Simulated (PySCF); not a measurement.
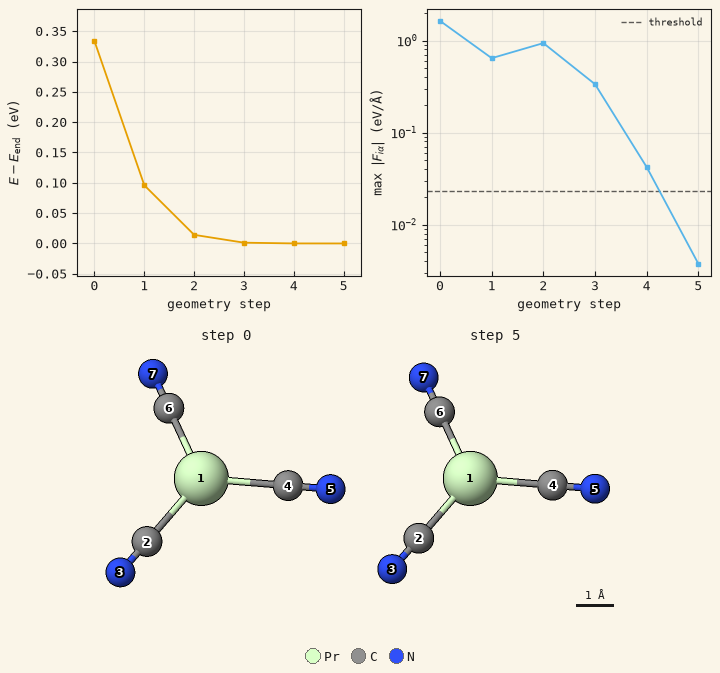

First and last geometry of a relaxation of PrC3N3 (charge +1), with the history of the run. The picture is a ball-and-stick view, seen at a tilt.

Theory: RKS PBE0, Pr lcecp-2-SVP with ECP47, C def2-SVP, N def2-SVP; non-relativistic Hamiltonian with scalar-relativistic core potentials; density fitting in PySCF 2.14.0. (symmetry kept (D3h))

Read the history and describe the run.

Answer. It converged. The largest moves after the best rigid fit, 0.12 Å, are those of C2, N3, C4, N5, C6 and N7. Largest moves by element: N 0.12 Å, C 0.12 Å. Pr stays in place. Near-neighbour distances that change, for instance: Pr1–C2 2.389 → 2.265 Å. Over 5 geometry steps the energy falls by 0.334 eV. The largest force component goes from 1.6 to 0.0038 eV/Å.

Timing: the PySCF run behind this (7 atoms in its input) took 31 s (wall time) on 2 threads of Arm Neoverse V1. The host was shared with other jobs, which can slow a run.
